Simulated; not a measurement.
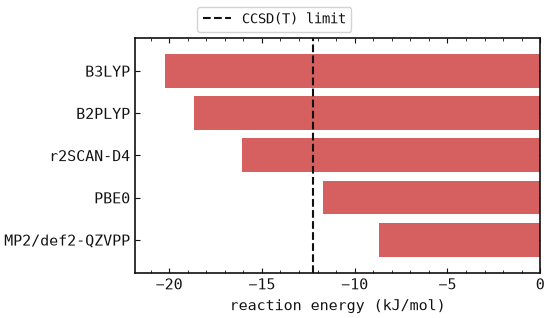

Electronic reaction energy of SiBr₃Cl (Cl[Si](Br)(Br)Br) + H₂O (O) → SiHOBr₃ (O[Si](Br)(Br)Br) + HCl (Cl) (SMILES in brackets) at several levels (functionals in def2-TZVPP unless a basis is named), isolated molecules at PBE0-D4 triple-zeta geometries, minima by their frequencies, no zero-point or thermal terms. The line is frozen-core CCSD(T) at the basis limit (MP2 extrapolated from triple and quadruple zeta, plus CCSD(T) less MP2 in a smaller set). B2PLYP holds a correlation term that converges slowly with the basis, so part of the distance to the limit is basis error. No dispersion term is added to B3LYP, B2PLYP and PBE0. The distance of MP2/def2-QZVPP to the limit includes basis error. The limit lies 6.8 kJ/mol from CCSD(T)/def2-TZVPP, so the line itself is uncertain by a part of that.

> What range do the values span, the line included?

From −20.2 kJ/mol (B3LYP) to −8.7 kJ/mol (MP2/def2-QZVPP).

> Give the values.

```csv
level,kJ/mol,less CCSD(T) limit
B3LYP,−20.2,−7.9
B2PLYP,−18.6,−6.4
r2SCAN-D4,−16.1,−3.8
PBE0,−11.7,0.5
MP2/def2-QZVPP,−8.7,3.6
CCSD(T) limit,−12.3,0.0
```

Note: no scalar relativity up to krypton; outer-core shells are correlated without core-valence functions, which makes the correlated values less sure.
